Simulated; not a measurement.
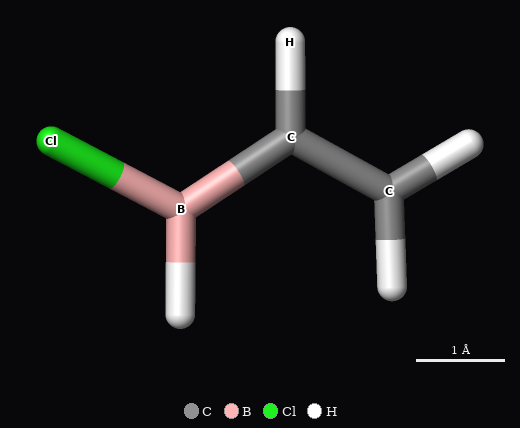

**Figure 1.** The input geometry (stick view, seen at a tilt). Bond lengths as drawn: B–C 1.53 Å, B–Cl 1.75 Å, B–H 1.19 Å, C–C 1.34 Å and C–H 1.09 Å.

# Geometry relaxation of C2H4BCl

The run: geometry relaxation of C2H4BCl. Method and program: HF/6-31G*, RHF.

The geometry comes from this level: PBE0-D4/def2-TZVP. Figures and captions count atoms from 1; the log counts them from 0 in places.

**The input**
```yaml
basis:
  gaussian:
    orbitals: "6-31G*"
crystal:
  periodic: [false, false, false]
  atoms:
    - {symbol: C, position_ang: [0.357400, 1.219900, -0.260000]}
    - {symbol: C, position_ang: [0.353800, 0.057700, 0.401100]}
    - {symbol: B, position_ang: [-0.528600, -1.094400, -0.086400]}
    - {symbol: Cl, position_ang: [-0.555100, -2.627600, 0.756600]}
    - {symbol: H, position_ang: [-0.259700, 1.360400, -1.142800]}
    - {symbol: H, position_ang: [0.965100, 2.067000, 0.044900]}
    - {symbol: H, position_ang: [0.984000, -0.048700, 1.281300]}
    - {symbol: H, position_ang: [-1.225000, -0.991500, -1.050400]}
relax:
  f_tol: 0.002
hamiltonian:
  xc: hf
output:
  orbitals: {seedname: orbitals}
```

Run as:
```bash
dft run molecule.yaml --threads 1 --pin off --max-ram 3480MiB --events-out events.jsonl --progress --plain --runs-dir runs
```

**Log**
```
The last accepted step is kept in runs//last_step.txt (removed where the run ends without a failure and the disk answers)
Functional definition: HF
  name "HF"
  exchange = exact_x
  correlation = 0
821 factors; integrals over basis functions are off by at most 3.2e-4 eV
mean field evaluation 1: about -15297.9633 eV, gradient 2.3e1 eV
mean field evaluation 2: about -15298.0192 eV, gradient 2.3e1 eV
mean field evaluation 4: about -15299.6251 eV, gradient 2.3e0 eV
mean field evaluation 8: about -15299.6448 eV, gradient 3.3e-4 eV
mean field -15299.64484894 eV, -562.2515777269 hartree, gradient 2.6e-5 eV, S^2 0.000000; 0 other end points of the search recorded, 0 dependent functions left out
the calculation of the forces begins
reference -15299.64484894 eV, -562.2515777269 hartree; 19, 19 occupied and 53, 53 virtual orbitals, 821 factors
relax step   1: F+E_penalty+E_count = -15299.64484894 eV  Δ(F+E_penalty+E_count) = +0.000e0 eV  max|allowed force component| = 6.571e-1 eV/Å  Δτ_max = 0.0000 Å  (33 SCF iters, accepted)
these checks for a lower state are left out or cut short: starts, cluster_reference, orbital_swaps, neighbouring_geometries, increment
821 factors; integrals over basis functions are off by at most 3.1e-4 eV
mean field evaluation 16: about -15299.6589 eV, gradient 1.7e-3 eV
mean field -15299.65891746 eV, -562.2520947353 hartree, gradient 2.6e-5 eV, S^2 0.000000; 0 other end points of the search recorded, 0 dependent functions left out
the calculation of the forces begins
reference -15299.65891746 eV, -562.2520947353 hartree; 19, 19 occupied and 53, 53 virtual orbitals, 821 factors
relax step   2: F+E_penalty+E_count = -15299.65891746 eV  Δ(F+E_penalty+E_count) = -1.407e-2 eV  max|allowed force component| = 2.165e-1 eV/Å  Δτ_max = 0.0168 Å  (34 SCF iters, accepted)
these checks for a lower state are left out or cut short: starts, cluster_reference, orbital_swaps, neighbouring_geometries, increment
821 factors; integrals over basis functions are off by at most 3.1e-4 eV
mean field -15299.66086257 eV, -562.2521662167 hartree, gradient 2.8e-5 eV, S^2 0.000000; 0 other end points of the search recorded, 0 dependent functions left out
the calculation of the forces begins
reference -15299.66086257 eV, -562.2521662167 hartree; 19, 19 occupied and 53, 53 virtual orbitals, 821 factors
relax step   3: F+E_penalty+E_count = -15299.66086257 eV  Δ(F+E_penalty+E_count) = -1.945e-3 eV  max|allowed force component| = 5.681e-2 eV/Å  Δτ_max = 0.0073 Å  (26 SCF iters, accepted)
these checks for a lower state are left out or cut short: starts, cluster_reference, orbital_swaps, neighbouring_geometries, increment
821 factors; integrals over basis functions are off by at most 3.1e-4 eV
mean field -15299.66091424 eV, -562.2521681157 hartree, gradient 8.8e-6 eV, S^2 0.000000; 0 other end points of the search recorded, 0 dependent functions left out
the calculation of the forces begins
reference -15299.66091424 eV, -562.2521681157 hartree; 19, 19 occupied and 53, 53 virtual orbitals, 821 factors
relax step   4: F+E_penalty+E_count = -15299.66091424 eV  Δ(F+E_penalty+E_count) = -5.167e-5 eV  max|allowed force component| = 1.787e-2 eV/Å  Δτ_max = 0.0022 Å  (26 SCF iters, accepted)
these checks for a lower state are left out or cut short: starts, cluster_reference, orbital_swaps, neighbouring_geometries, increment
821 factors; integrals over basis functions are off by at most 3.1e-4 eV
mean field evaluation 32: about -15299.6609 eV, gradient 9.4e-2 eV
mean field -15299.66094577 eV, -562.2521692743 hartree, gradient 7.7e-6 eV, S^2 0.000000; 0 other end points of the search recorded, 0 dependent functions left out
the calculation of the forces begins
reference -15299.66094577 eV, -562.2521692743 hartree; 19, 19 occupied and 53, 53 virtual orbitals, 821 factors
relax step   5: F+E_penalty+E_count = -15299.66094577 eV  Δ(F+E_penalty+E_count) = -3.153e-5 eV  max|allowed force component| = 2.098e-3 eV/Å  Δτ_max = 0.0013 Å  (26 SCF iters, accepted)
these checks for a lower state are left out or cut short: starts, cluster_reference, orbital_swaps, neighbouring_geometries, increment
821 factors; integrals over basis functions are off by at most 3.1e-4 eV
mean field -15299.66094605 eV, -562.2521692847 hartree, gradient 3.0e-5 eV, S^2 0.000000; 0 other end points of the search recorded, 0 dependent functions left out
the calculation of the forces begins
reference -15299.66094605 eV, -562.2521692847 hartree; 19, 19 occupied and 53, 53 virtual orbitals, 821 factors
relax step   6: F+E_penalty+E_count = -15299.66094605 eV  Δ(F+E_penalty+E_count) = -2.805e-7 eV  max|allowed force component| = 6.929e-4 eV/Å  Δτ_max = 0.0004 Å  (21 SCF iters, accepted)
```

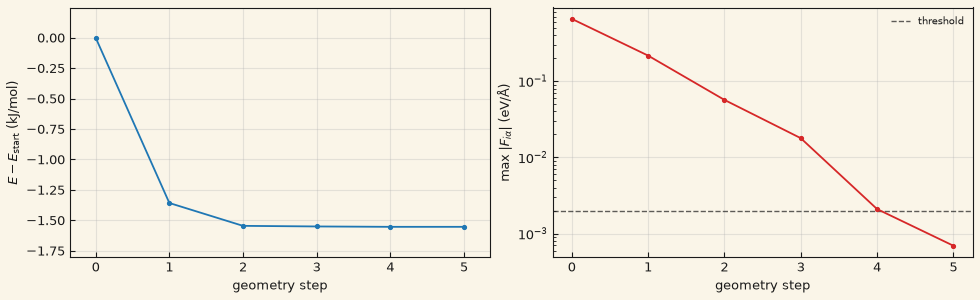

**Figure 2.** Progress of the relaxation, step by step (the first geometry is step 0 here and step 1 in the log).

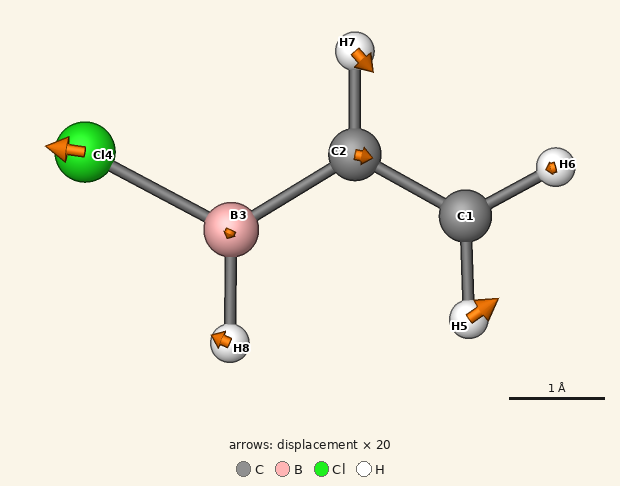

**Figure 3.** The starting structure with the displacements as orange arrows, magnified 20 times (ball-and-stick view, seen at a tilt). The two geometries are laid on each other by the best rigid fit. The atom that moves furthest after the best rigid fit is Cl4 (0.022 Å). Largest moves by element: Cl 0.022 Å, H 0.020 Å, C 0.010 Å, B 0.006 Å. Distances before and after: B3–Cl4 1.750 → 1.771 Å, C2–B3 1.531 → 1.543 Å, C1–H5 1.086 → 1.076 Å, B3–H8 1.194 → 1.184 Å. The energy falls by 1.55 kJ/mol in 5 geometry steps. The largest force component goes from 0.66 to 0.00069 eV/Å. (Atoms are counted from 1 in the order of the input.)

```
821 factors; integrals over basis functions are off by at most 3.1e-4 eV
mean field -15299.66094605 eV, -562.2521692847 hartree, gradient 3.0e-5 eV, S^2 0.000000; 1 other end points of the search recorded, 0 dependent functions left out
the calculation of the forces begins
reference -15299.66094605 eV, -562.2521692847 hartree; 19, 19 occupied and 53, 53 virtual orbitals, 821 factors
Total energy: -15299.66094605 eV, -562.2521692847 hartree
Atom 0 at     0.359084     1.223259    -0.259687 Å, force    -0.000463    -0.000478    -0.000398 eV/Å
Atom 1 at     0.355931     0.067173     0.398340 Å, force     0.000679     0.000444     0.000503 eV/Å
Atom 2 at    -0.532245    -1.096076    -0.090197 Å, force    -0.000424    -0.000028    -0.000693 eV/Å
Atom 3 at    -0.560299    -2.648129     0.761729 Å, force     0.000130     0.000331     0.000070 eV/Å
Atom 4 at    -0.247924     1.374468    -1.135537 Å, force     0.000081     0.000064     0.000351 eV/Å
Atom 5 at     0.962406     2.061867     0.044427 Å, force    -0.000021     0.000029    -0.000178 eV/Å
Atom 6 at     0.980667    -0.038162     1.270849 Å, force    -0.000349    -0.000434    -0.000033 eV/Å
Atom 7 at    -1.225719    -1.001600    -1.045624 Å, force     0.000366     0.000072     0.000379 eV/Å
Dipole moment:     0.114769     0.510470    -0.143068 e Å
```

**Trajectory as extended XYZ (Å, eV, eV/Å), 6 frames, from step=1 to step=6**
```
8
Properties=species:S:1:pos:R:3:forces:R:3 step=1 energy=-15299.64485
C     0.3574    1.2199   -0.2600   -0.0344  -0.1166   0.0228
C     0.3538    0.0577    0.4011    0.4107   0.6571   0.1567
B    -0.5286   -1.0944   -0.0864   -0.2995   0.1652  -0.4836
Cl   -0.5551   -2.6276    0.7566   -0.0351  -0.4685   0.2225
H    -0.2597    1.3604   -1.1428    0.2436   0.0155   0.3078
H     0.9651    2.0670    0.0449   -0.2147  -0.2735  -0.1228
H     0.9840   -0.0487    1.2813   -0.1985   0.0460  -0.2842
H    -1.2250   -0.9915   -1.0504    0.1281  -0.0254   0.1808
8
Properties=species:S:1:pos:R:3:forces:R:3 step=2 energy=-15299.65892
C     0.3584    1.2215   -0.2595   -0.0331  -0.0406  -0.0217
C     0.3560    0.0648    0.3997    0.1314   0.1385   0.0934
B    -0.5298   -1.0974   -0.0862   -0.0953   0.1611  -0.2165
Cl   -0.5627   -2.6425    0.7554   -0.0005  -0.2146   0.1224
H    -0.2522    1.3662   -1.1362    0.0520   0.0210   0.0558
H     0.9615    2.0632    0.0422   -0.0392  -0.0528  -0.0197
H     0.9828   -0.0380    1.2737   -0.0450   0.0032  -0.0612
H    -1.2222   -0.9950   -1.0449    0.0296  -0.0156   0.0475
8
Properties=species:S:1:pos:R:3:forces:R:3 step=3 energy=-15299.66086
C     0.3591    1.2225   -0.2596   -0.0181  -0.0071  -0.0087
C     0.3564    0.0669    0.3991    0.0070  -0.0125   0.0085
B    -0.5318   -1.0970   -0.0894    0.0057   0.0568  -0.0222
Cl   -0.5619   -2.6480    0.7601   -0.0002  -0.0328   0.0179
H    -0.2488    1.3715   -1.1349   -0.0003   0.0074  -0.0067
H     0.9611    2.0621    0.0433    0.0090   0.0059   0.0038
H     0.9819   -0.0368    1.2713   -0.0023  -0.0068   0.0035
H    -1.2241   -0.9984   -1.0455   -0.0009  -0.0110   0.0040
8
Properties=species:S:1:pos:R:3:forces:R:3 step=4 energy=-15299.66091
C     0.3581    1.2234   -0.2589    0.0170  -0.0113  -0.0179
C     0.3562    0.0671    0.3988   -0.0136   0.0020   0.0076
B    -0.5326   -1.0960   -0.0897    0.0110   0.0060  -0.0026
Cl   -0.5603   -2.6487    0.7607   -0.0014   0.0007   0.0009
H    -0.2481    1.3733   -1.1355   -0.0060   0.0042   0.0029
H     0.9630    2.0616    0.0431   -0.0056   0.0044   0.0075
H     0.9807   -0.0375    1.2715    0.0023  -0.0037  -0.0002
H    -1.2252   -1.0004   -1.0456   -0.0037  -0.0024   0.0017
8
Properties=species:S:1:pos:R:3:forces:R:3 step=5 energy=-15299.66095
C     0.3591    1.2231   -0.2597    0.0004   0.0021  -0.0004
C     0.3560    0.0672    0.3986   -0.0005  -0.0013   0.0006
B    -0.5322   -1.0959   -0.0902   -0.0005  -0.0010   0.0001
Cl   -0.5602   -2.6482    0.7614   -0.0001   0.0001   0.0000
H    -0.2480    1.3741   -1.1355    0.0002   0.0000  -0.0003
H     0.9624    2.0618    0.0441    0.0000   0.0001   0.0003
H     0.9805   -0.0382    1.2711    0.0007   0.0004  -0.0001
H    -1.2257   -1.0012   -1.0455   -0.0002  -0.0003  -0.0002
8
Properties=species:S:1:pos:R:3:forces:R:3 step=6 energy=-15299.66095
C     0.3591    1.2233   -0.2597   -0.0005  -0.0005  -0.0004
C     0.3559    0.0672    0.3983    0.0007   0.0004   0.0005
B    -0.5322   -1.0961   -0.0902   -0.0004   0.0000  -0.0007
Cl   -0.5603   -2.6481    0.7617    0.0001   0.0003   0.0001
H    -0.2479    1.3745   -1.1355    0.0001   0.0001   0.0004
H     0.9624    2.0619    0.0444    0.0000   0.0000  -0.0002
H     0.9807   -0.0382    1.2708   -0.0003  -0.0004   0.0000
H    -1.2257   -1.0016   -1.0456    0.0004   0.0001   0.0004
```

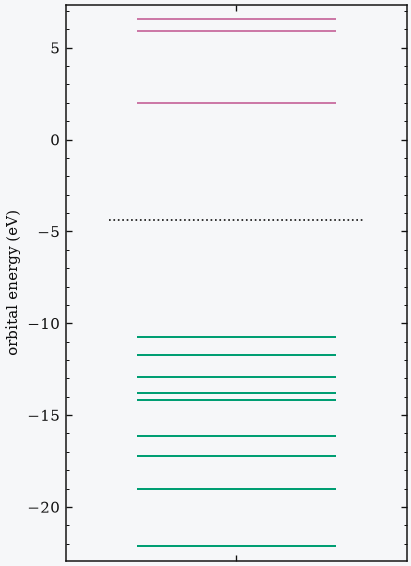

**Figure 4.** Orbital energies near the frontier; the dotted line parts filled from empty levels, and levels within 0.02 eV of each other stand side by side. Highest filled −10.77 eV, lowest empty 1.98 eV, 12.75 eV apart.

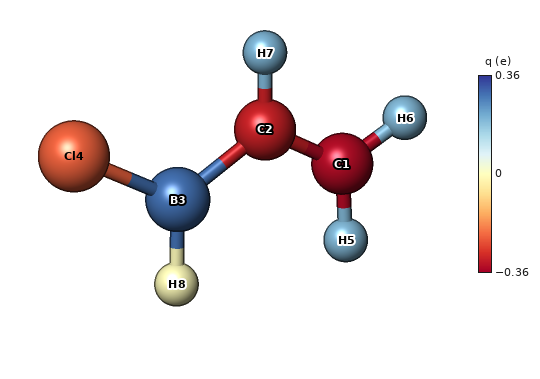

**Figure 5.** Mulliken charges, as the colour of each atom (ball-and-stick view, seen at a tilt; atoms are numbered from 1 in the order of the input; Mulliken charges depend strongly on the basis). By element: C −0.34 to −0.31, B +0.29, Cl −0.23 and H −0.01 to +0.20 e.

**Key numbers**

```json
{"quantity": "outcome", "value": "converged"}
{"quantity": "total energy", "value": "−562.252169 hartree"}
{"quantity": "basis functions", "value": "72"}
{"quantity": "largest force", "value": "0.001 eV/Å"}
{"quantity": "SCF solution under orbital rotations", "value": "stable"}
{"quantity": "HOMO", "value": "−10.77 eV"}
{"quantity": "LUMO", "value": "1.98 eV"}
{"quantity": "dipole moment", "value": "2.61 D"}
{"quantity": "hardware", "value": "1 thread of Arm Neoverse V2, 112 GiB of memory available, shared host"}
{"quantity": "wall time", "value": "8.4 s"}
{"quantity": "peak memory", "value": "0.13 GiB"}
```
